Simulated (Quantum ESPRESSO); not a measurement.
# Core-hole calculation of the C K edge in C (Diamond, Fd-3m), part 2 of 3

Aim: the near-edge shape at the C K edge of C (Diamond, Fd-3m), and what the core hole does to it.

Quantum ESPRESSO 7.5; X-ray absorption near-edge structure, plane-wave PAW LDA, one-electron final states by a Lanczos continued fraction.

So far. Step 2 (The field without a hole): The mesh shows a gap of 4.12 eV, so the hole is first treated in a charged cell, without the excited electron. Step 3 (Spectrum without a core hole, C atom 1): Main maxima below 24 eV (height): 4.1 eV (1.37), 5.0 eV (1.47), 9.4 eV (1.69), 10.6 eV (1.68), 16.5 eV (1.40), 18.0 eV (1.38) and 18.6 eV (1.40). A K edge sees empty p states; a tetrahedral site has σ* states alone, so there is no π* peak.

**6. The atom with a core hole**

Level of this step: all-electron atom with a core hole and its PAW potential, LDA, scalar-relativistic (Quantum ESPRESSO).

The final state has one core electron fewer, so a PAW data set is made for an atom with that hole.

C.lda-n-kjpaw-1sch.ld1.in reads:

```
&input
   title='C', zed=6., rel=1, iswitch=3, dft='PZ',
   config='1s1 2s2 2p3'
/
&inputp
   file_pseudopw='C.lda-n-kjpaw-1sch.UPF', author='',
   lpaw=.true.,
   pseudotype=3,
   lloc=-1,
   rcloc=0.9,
   which_augfun='PSQ',
   rmatch_augfun_nc=.true.,
   nlcc=.true.,
   new_core_ps=.true.,
   rcore=0.7,
   tm=.true.,
   zval=5,
   lgipaw_reconstruction=.true., use_paw_as_gipaw=.true.
/
4
2S  1  0  2.00  0.00  1.00  1.20  0.0
2S  1  0  0.00  3.00  1.00  1.20  0.0
2P  2  1  3.00  0.00  0.90  1.40  0.0
2P  2  1  0.00  0.05  0.90  1.40  0.0
```

Run with:

```sh
ld1.x < C.lda-n-kjpaw-1sch.ld1.in > C.lda-n-kjpaw-1sch.ld1.out
```

Log:

```text
     [... banner and references ...]
PAW data will be used for GIPAW calculation
     --------------------------- All-electron run ----------------------------

     C
     scalar relativistic calculation

     atomic number is  6.00
     dft =PZ   lsd =0 sic =0 latt =0  beta=0.20 tr2=1.0E-14
     Exchange-correlation= PZ
                           (   1   1   0   0   0   0   0)
     mesh =1073 r(mesh) = 100.30751 a.u. xmin = -7.00 dx = 0.01250
     1 Ry =  13.60569312 eV, c = 137.03599908

     n l     nl                  e(Ry)          e(Ha)          e(eV)
     1 0     1S 1( 1.00)       -23.2328       -11.6164      -316.0979
     2 0     2S 1( 2.00)        -1.1818        -0.5909       -16.0797
     2 1     2P 1( 3.00)        -0.5717        -0.2859        -7.7784

     final scf error:  6.3E-15 reached in  32 iterations

     Etot =     -53.774043 Ry,     -26.887022 Ha,    -731.633133 eV

     Ekin =      53.372641 Ry,      26.686321 Ha,     726.171780 eV
     Encl =    -128.611913 Ry,     -64.305957 Ha,   -1749.854222 eV
     Eh   =      28.740609 Ry,      14.370304 Ha,     391.035902 eV
     Exc  =      -7.275380 Ry,      -3.637690 Ha,     -98.986593 eV

     normalization and overlap integrals

     s(1S/1S) =  1.000000  <r> =   0.2594  <r2> =    0.0906  r(max) =   0.1688
     s(1S/2S) = -0.000134
     s(2S/2S) =  1.000000  <r> =   1.4319  <r2> =    2.4901  r(max) =   1.1005
     s(2P/2P) =  1.000000  <r> =   1.4619  <r2> =    2.8072  r(max) =   0.9712

     ------------------------ End of All-electron run ------------------------

     --------------------- Generating PAW atomic setup --------------------

      Generating local potential from pseudized AE potential:
      Matching radius rcloc =   0.9000

[...]
(   1   1   0   0   0   0   0)
     mesh =1073 r(mesh) = 100.30751 a.u. xmin = -7.00 dx = 0.01250
     1 Ry =  13.60569312 eV, c = 137.03599908

     n l     nl                  e(Ry)          e(Ha)          e(eV)
[...]
final scf error:  6.3E-15 reached in  32 iterations

     Etot =     -53.774043 Ry,     -26.887022 Ha,    -731.633133 eV

     Ekin =      53.372641 Ry,      26.686321 Ha,     726.171780 eV
     Encl =    -128.611913 Ry,     -64.305957 Ha,   -1749.854222 eV
     Eh   =      28.740609 Ry,      14.370304 Ha,     391.035902 eV
     Exc  =      -7.275380 Ry,      -3.637690 Ha,     -98.986593 eV

     normalization and overlap integrals

     s(1S/1S) =  1.000000  <r> =   0.2594  <r2> =    0.0906  r(max) =   0.1688
     s(1S/2S) = -0.000134
     s(2S/2S) =  1.000000  <r> =   1.4319  <r2> =    2.4901  r(max) =   1.1005
     s(2P/2P) =  1.000000  <r> =   1.4619  <r2> =    2.8072  r(max) =   0.9712

     ------------------------ End of All-electron run ------------------------

     ---------------------- Testing the pseudopotential ----------------------

     C
     scalar relativistic calculation

     atomic number is  6.00   valence charge is  5.00
     dft = SLA  PZ   NOGX NOGC   lsd =0 sic =0 latt =0  beta=0.20 tr2=1.0E-14
     mesh =1073 r(mesh) = 100.30751 xmin = -7.00 dx = 0.01250

     n l     nl             e AE (Ry)        e PS (Ry)    De AE-PS (Ry)
     1 0     2S   1( 2.00)       -1.18184       -1.18185        0.00001
     2 1     2P   1( 3.00)       -0.57170       -0.57171        0.00000

     eps = 2.8E-17  iter =  4

     Etot =     -53.774043 Ry,     -26.887022 Ha,    -731.633133 eV
     Etotps =   -21.421566 Ry,     -10.710783 Ha,    -291.455247 eV

     Ekin =      19.252164 Ry,       9.626082 Ha,     261.939038 eV
     Encl =     -49.305716 Ry,     -24.652858 Ha,    -670.838446 eV
     Ehrt =      15.907365 Ry,       7.953682 Ha,     216.430725 eV
     Ecxc =      -7.275378 Ry,      -3.637689 Ha,     -98.986565 eV
     (Ecc =      -0.299787 Ry,      -0.149894 Ha,      -4.078811 eV)

     ---------------------- End of pseudopotential test ----------------------
```

The job ended after 0.63 s (1 MPI rank of Arm Neoverse V2, shared host; peak memory 0.12 GiB).

Removing the core electron and adding it to the valence shell costs the free atom 287.2 eV.

**7. Supercell with FCH, C atom 1**

The holes are 5.0 Å apart. The excited electron is left out and a uniform background balances the charge.

scf.in reads:

```
&control
   calculation='scf', prefix='x', pseudo_dir='../pp', outdir='tmp', tprnfor=.true.
/
&system
   ibrav=0, nat=16, ntyp=2, nbnd=36
   ecutwfc=43, ecutrho=400
   occupations='fixed'
   tot_charge=1
/
&electrons
   conv_thr=1.6e-07, electron_maxstep=120
   mixing_beta=0.5
/
ATOMIC_SPECIES
C0 1.0 C.lda-n-kjpaw-1sch.UPF
C 1.0 C.lda-n-kjpaw.UPF
CELL_PARAMETERS angstrom
  0.00000000 3.56674000 3.56674000
  3.56674000 0.00000000 3.56674000
  3.56674000 3.56674000 0.00000000
ATOMIC_POSITIONS crystal
C0   0.37500000 0.37500000 0.37500000
C    0.37500000 0.37500000 0.87500000
C    0.37500000 0.87500000 0.37500000
C    0.87500000 0.37500000 0.37500000
C    0.37500000 0.87500000 0.87500000
C    0.87500000 0.37500000 0.87500000
C    0.87500000 0.87500000 0.37500000
C    0.87500000 0.87500000 0.87500000
C    0.25000000 0.25000000 0.25000000
C    0.25000000 0.25000000 0.75000000
C    0.25000000 0.75000000 0.25000000
C    0.75000000 0.25000000 0.25000000
C    0.25000000 0.75000000 0.75000000
C    0.75000000 0.25000000 0.75000000
C    0.75000000 0.75000000 0.25000000
C    0.75000000 0.75000000 0.75000000
K_POINTS automatic
5 5 5 0 0 0
```

Run with:

```sh
OMP_NUM_THREADS=1 mpirun --oversubscribe --bind-to none -np 8 pw.x -nk 8 -in scf.in > scf.out
```

Log:

```text
     [... banner and references ...]
[banner, memory and clock lines left out]
using ibrav=0 with symmetry is DISCOURAGED, use correct ibrav instead

     G-vector sticks info

     bravais-lattice index     =            0
     lattice parameter (alat)  =       9.5320  a.u.
     unit-cell volume          =     612.4081 (a.u.)^3
     number of atoms/cell      =           16
     number of atomic types    =            2
     number of electrons       =        64.00
     number of Kohn-Sham states=           36
     kinetic-energy cutoff     =      43.0000  Ry
     charge density cutoff     =     400.0000  Ry
     scf convergence threshold =      1.6E-07
     mixing beta               =       0.5000
     number of iterations used =            8  plain     mixing
     Exchange-correlation= SLA  PZ   NOGX NOGC
                           (   1   1   0   0   0   0   0)

     celldm(1)=   9.532028  celldm(2)=   0.000000  celldm(3)=   0.000000
     celldm(4)=   0.000000  celldm(5)=   0.000000  celldm(6)=   0.000000

     crystal axes: (cart. coord. in units of alat)
               a(1) = (   0.000000   0.707107   0.707107 )
               a(2) = (   0.707107   0.000000   0.707107 )
               a(3) = (   0.707107   0.707107   0.000000 )

     reciprocal axes: (cart. coord. in units 2 pi/alat)
               b(1) = ( -0.707107  0.707107  0.707107 )
               b(2) = (  0.707107 -0.707107  0.707107 )
               b(3) = (  0.707107  0.707107 -0.707107 )

     ../pp/C.lda-n-kjpaw-1sch.UPF
     Pseudo is Projector augmented-wave + core cor, Zval =  5.0
     Shape of augmentation charge: PSQ
     Using radial grid of 1073 points,  4 beta functions with:
                l(1) =   0
[...]
Davidson diagonalization with overlap
     ethr =  9.56E-10,  avg # of iterations =  6.0

     total energy              =    -290.41325154 Ry
     estimated scf accuracy    <       0.00000041 Ry

     iteration #  9     ecut=    43.00 Ry     beta= 0.50
     Davidson diagonalization with overlap
     ethr =  6.37E-10,  avg # of iterations =  2.0

     End of self-consistent calculation

          k = 0.0000 0.0000 0.0000 (  2891 PWs)   bands (ev):

    -8.5792  -3.9665  -2.3954  -2.3954  -2.3954  -0.6701  -0.6701  -0.6701
    -0.6583   0.5490   0.5819   0.5819   0.5819   0.6167   0.6167   5.9276
     5.9276   5.9276   6.8915   6.8915   6.8915   9.5493   9.5493   9.5493
    10.4159  10.4159  10.4182  10.4182  10.4182  13.0234  13.0234  13.0234
    16.8154  17.4974  17.4974  17.4974

     [... bands of 9 further k-points ...]

     highest occupied, lowest unoccupied level (ev):    13.0234   16.7970

!    total energy              =    -290.41325249 Ry
     total all-electron energy =     -1189.834453 Ry
     estimated scf accuracy    <       0.00000001 Ry

     The total energy is the sum of the following terms:
     one-electron contribution =      64.48556330 Ry
     hartree contribution      =      16.72876276 Ry
     xc contribution           =     -74.12595201 Ry
     ewald contribution        =    -211.33129529 Ry
     one-center paw contrib.   =     -86.17033125 Ry

     convergence has been achieved in   9 iterations

     Forces acting on atoms (cartesian axes, Ry/au):

     atom    1 type  1   force =     0.00000000    0.00000000    0.00000000
     atom    2 type  2   force =     0.00000000   -0.00000000    0.03271853
     atom    3 type  2   force =    -0.00000000    0.03271853    0.00000000
[...]
atom   15 type  2   force =    -0.00747539   -0.00747539    0.00747539
     atom   16 type  2   force =     0.00747539    0.00747539    0.00747539

     Total force =     0.109883     Total SCF correction =     0.000197

     XML data file, charge density, pseudopotentials, collected wavefunctions
```

The job ended after 5.6 s (8 MPI ranks; peak memory 0.1 GiB).

Energy with the hole: -16188.522 eV, cores included.

**8. Spectrum with FCH, C atom 1**

The Lanczos recursion gives the spectrum without computing empty bands; each polarisation needs a run of its own on the full k mesh. xe0 is set between filled and empty states, and states below it are cut. The file of filecore holds the core orbital, taken from the hole-free data set.

xspectra.in reads:

```
&input_xspectra
   calculation='xanes_dipole', edge='K'
   prefix='x', outdir='tmp', xiabs=1, xe0=14.9102
   xonly_plot=.false., x_save_file='xanes.sav'
   xniter=3000, xcheck_conv=20, xerror=0.005
   xcoordcrys=.false., xepsilon(1)=1, xepsilon(2)=0, xepsilon(3)=0
/
&plot
   xnepoint=413, xemin=-10, xemax=45, terminator=.true., cut_occ_states=.true.
   xgamma=0.4
/
&pseudos
   filecore='../C.wfc'
/
&cut_occ
   cut_desmooth=0.1, cut_stepl=0.05, cut_stepu=0.05, cut_ierror=1e-5
/
6 6 6 0 0 0
```

Run with:

```sh
OMP_NUM_THREADS=1 mpirun --oversubscribe --bind-to none -np 8 xspectra.x -nk 8 -in xspectra.in > xspectra.out
```

Log:

```text
     [... banner and references ...]
Reading input_file

     calculation: xanes_dipole

     xepsilon  [cartesian coordinates]:   1.000000   0.000000   0.000000

     xonly_plot: FALSE
        => complete calculation: Lanczos + spectrum plot

     filecore (core-wavefunction file): ../C.wfc

     main plot parameters:
        cut_occ_states: TRUE
        gamma_mode:  constant
        -> using xgamma [eV]:  0.40
        xemin [eV]: -10.00
        xemax [eV]:  45.00
        xnepoint:  413
        xe0 [eV]:  14.910200 (energy zero read in input file)

     WARNING: variable ef_r is obsolete

                      Reading SCF save directory: x.save

     tmp/x.save/

     Exchange-correlation= PZ
                           (   1   1   0   0   0   0   0)

     G-vector sticks info

                           Getting the Fermi energy

     From SCF save directory:
        ehomo [eV]:   13.0234 (highest occupied level)
        elumo [eV]:   16.7970 (lowest occupied level)
        ef    [eV]:   13.0234

     -> ef (in eV) will be written in x_save_file

                           Energy zero of the spectrum

     -> ef will NOT be used as energy zero of the spectrum
       (because xe0 read in input file)

     G-vector sticks info

     bravais-lattice index     =            0
     lattice parameter (alat)  =       9.5320  a.u.
     unit-cell volume          =     612.4081 (a.u.)^3
     number of atoms/cell      =           16
     number of atomic types    =            2
     number of electrons       =        64.00
     number of Kohn-Sham states=           36
     kinetic-energy cutoff     =      43.0000  Ry
     charge density cutoff     =     400.0000  Ry
     Exchange-correlation= PZ
                           (   1   1   0   0   0   0   0)

     celldm(1)=   9.532028  celldm(2)=   0.000000  celldm(3)=   0.000000
     celldm(4)=   0.000000  celldm(5)=   0.000000  celldm(6)=   0.000000

     crystal axes: (cart. coord. in units of alat)
               a(1) = (   0.000000   0.707107   0.707107 )
               a(2) = (   0.707107   0.000000   0.707107 )
               a(3) = (   0.707107   0.707107   0.000000 )

     reciprocal axes: (cart. coord. in units 2 pi/alat)
               b(1) = ( -0.707107  0.707107  0.707107 )
               b(2) = (  0.707107 -0.707107  0.707107 )
               b(3) = (  0.707107  0.707107 -0.707107 )

     ../pp/C.lda-n-kjpaw-1sch.UPF
     Pseudo is Projector augmented-wave + core cor, Zval =  5.0
     Shape of augmentation charge: PSQ
     Using radial grid of 1073 points,  4 beta functions with:
                l(1) =   0
                l(2) =   0
                l(3) =   1
                l(4) =   1
     Q(r) pseudized with 0 coefficients

     ../pp/C.lda-n-kjpaw.UPF
     Pseudo is Projector augmented-wave + core cor, Zval =  4.0
     Shape of augmentation charge: PSQ
     Using radial grid of 1073 points,  4 beta functions with:
                l(1) =   0
                l(2) =   0
                l(3) =   1
                l(4) =   1
     Q(r) pseudized with 0 coefficients

     atomic species   valence    mass     pseudopotential
     C0                5.00     1.00000     C ( 1.00)
     C                 4.00     1.00000     C ( 1.00)

     24 Sym. Ops. (no inversion) found

   Cartesian axes

     site n.     atom                  positions (alat units)
         1        C0     tau(   1) = (   0.5303301   0.5303301   0.5303301  )
         2        C      tau(   2) = (   0.8838835   0.8838835   0.5303301  )
         3        C      tau(   3) = (   0.8838835   0.5303301   0.8838835  )
         4        C      tau(   4) = (   0.5303301   0.8838835   0.8838835  )
         5        C      tau(   5) = (   1.2374369   0.8838835   0.8838835  )
         6        C      tau(   6) = (   0.8838835   1.2374369   0.8838835  )
[...]
14        C      tau(  14) = (   0.7071068   1.0606602   0.7071068  )
        15        C      tau(  15) = (   0.7071068   0.7071068   1.0606602  )
[...]
number of k points=   216

     Number of k-points >= 100: set verbosity='high' to print them.

     Dense  grid:    82723 G-vectors     FFT dimensions: (  64,  64,  64)

     Smooth grid:    23289 G-vectors     FFT dimensions: (  40,  40,  40)

     The potential is recalculated from file :
     tmp/x.save/charge-density

     Starting wfcs are   64 atomic wfcs
     Checking if some PAW data can be deallocated...

               Reading core wavefunction file for the absorbing atom

     ../C.wfc successfully read

                              Attributing the PAW radii
                     for the absorbing atom [units: Bohr radius]

        PAW proj 1: r_paw(l= 0)= 1.80  (1.5*r_cut)
        PAW proj 2: r_paw(l= 0)= 1.80  (1.5*r_cut)
        PAW proj 3: r_paw(l= 1)= 2.10  (1.5*r_cut)
        PAW proj 4: r_paw(l= 1)= 2.10  (1.5*r_cut)

        NB: The calculation will not necessary use all these r_paw values.
            - For a edge in the electric-dipole approximation,
              only the r_paw(l=1) values are used.
            - For a K edge in the electric-quadrupole approximation,
              only the r_paw(l=2) values are used.

            - For a L2 or L3 edge in the electric-quadrupole approximation,

              all projectors (s, p and d) are used.

     init_gipaw_1: projectors nearly linearly dependent:
     ntyp =  2, l/n1/n2 =  1 2 1  0.99384611

                          Starting XANES calculation
                     in the electric dipole approximation

     Method of calculation based on the Lanczos recursion algorithm
        - STEP 1: Construction of a kpoint-dependent Lanczos basis,
          in which the Hamiltonian is tridiagonal (each 'iter'
          corresponds to the calculation of one more Lanczos vector)
        - STEP 2: Calculation of the cross-section as a continued fraction
          averaged over the k-points.

     ... Begin STEP 1 ...

        Radial transition matrix element(s) used in the calculation of the
        initial vector of the Lanczos basis (|tilde{phi}_abs> normalized)
        | For PAW proj. (l=1) #1: radial matrix element =   0.223614813
        | For PAW proj. (l=1) #2: radial matrix element =   0.258003909

NB: the    27 k-point are not all listed below because npool=  8
        |-------------------------------------------------------------
        ! k-point #     1:  ( 0.0000,  0.0000,  0.0000),  0.0093,   1
        |-------------------------------------------------------------
        |   Hilbert space is saturated
        |   xniter is set equal to       2891
        |   Increase kinetic-energy cutoff in your SCF calculation!
 okvan= T
        |   Norm of the initial Lanczos vector: 0.17313822E+00
        |   Estimated error at iter     20:   1.00592923
        |   Estimated error at iter     40:   0.45726615
        |   Estimated error at iter     60:   0.44693694
        |   Estimated error at iter     80:   0.17556136
        |   Estimated error at iter    100:   0.10756282
[...]
!   => CONVERGED at iter    160 with error=  0.00007013
        |-------------------------------------------------------------
        ! k-point #     2:  ( 0.1179,  0.1179, -0.1179),  0.0093,   1
        |-------------------------------------------------------------
        |   Hilbert space is saturated
        |   xniter is set equal to       2887
        |   Increase kinetic-energy cutoff in your SCF calculation!
 okvan= T
        |   Norm of the initial Lanczos vector: 0.17313916E+00
[...]
!   => CONVERGED at iter    360 with error=  0.00109645
        |-------------------------------------------------------------
     [... 24 further k-points ...]
        ! k-point #    27:  ( 0.7071, -0.2357,  0.2357),  0.0093,   1
        |-------------------------------------------------------------
 okvan= T
        |   Norm of the initial Lanczos vector: 0.17314075E+00
[...]
|   Estimated error at iter    280:   0.01500361
        |   Estimated error at iter    300:   0.00802623
        |   Estimated error at iter    320:   0.00598054
        !   => CONVERGED at iter    340 with error=  0.00392142

     Results of STEP 1 successfully written in x_save_file
     x_save_file name:
     ->  xanes.sav
     x_save_file version:  2

     ... End STEP 1 ...

     ... Begin STEP 2 ...

     The spectrum is calculated using the following parameters:
        xe0 [eV]:   14.9102
        the occupied states are elimintate from the spectrum
        xemin [eV]: -10.00
        xemax [eV]:  45.00
        xnepoint:  413
        constant broadening parameter [eV]:    0.400
        Core level energy [eV]:  -284.2
         (from electron binding energy of neutral atoms in X-ray data booklet)

     Cross-section successfully written in xanes.dat

     ... End STEP 2 ...

                                END JOB XSpectra
```

The job ended after 26 s (8 MPI ranks; peak memory 0.09 GiB).

The C K spectrum, C atom 1, full core hole (charged cell) (energy from the lowest empty level; intensity scaled to a mean of 1 over the first 20 eV; the points at xe0, where the cut of filled states can leave a spike, are interpolated):

```
E (eV)  intensity
  -2.0       0.09
  -0.5       0.29
   1.0       1.77
   2.5       2.13
   4.0       1.75
   5.5       1.03
   7.0       0.91
   8.5       0.99
  10.0       1.02
  11.5       0.29
  13.0       0.21
  14.5       0.55
  16.0       0.84
  17.5       0.73
  19.0       0.62
  20.5       0.28
  22.0       0.19
  23.5       0.20
  25.0       0.16
  26.5       0.13
  28.0       0.21
  29.5       0.16
  31.0       0.08
```

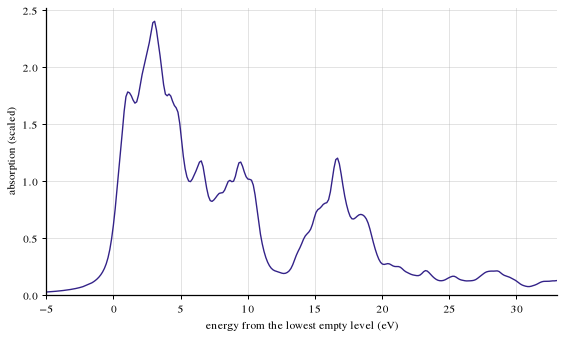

The C K edge, C atom 1, full core hole (charged cell): main maxima at 1.1, 3.1 and 16.7 eV.

Main maxima below 24 eV (height): 1.1 eV (1.78), 3.1 eV (2.40), 6.5 eV (1.18), 9.5 eV (1.17) and 16.7 eV (1.20). 

The hole costs E(hole) − E(ground) = 274.11 eV, and the lowest empty level of the hole cell lies at 16.80 eV, which puts the zero at 290.90 eV. One term is added: -6.67 eV, since the hole is spin-paired here and a spin-polarised one costs that much less in the free atom (computed apart). The photon energy is then 284.23 eV. The functional and the charged cell's background leave an error in such absolute values: in the free atom LDA prices this hole 2.9 eV below PBE (computed apart), and PBE is itself good to a few eV.

(Continued in part 3 of 3.)

[Banner, clock and machine lines of the logs are left out without a mark of their own.]

[Logs are printed without paths, hosts, clocks, repeated set-up lines and the standing remarks that a program may print on its own settings, such as how far it seeks lower states.]

[Hosts, paths, dates, database ids (printed as entryN), source tags and the programs' standing remarks are cut or masked in the printed files.]

[Lists of maxima count a maximum above −3 eV only where it reaches 4 % of the highest in the window and stands out from its surroundings by 2 % of it (1.5 % where it reaches 55 %); shoulders and weaker maxima are passed over, and of the rest the first, up to two pre-edge ones and the few strongest are named.]
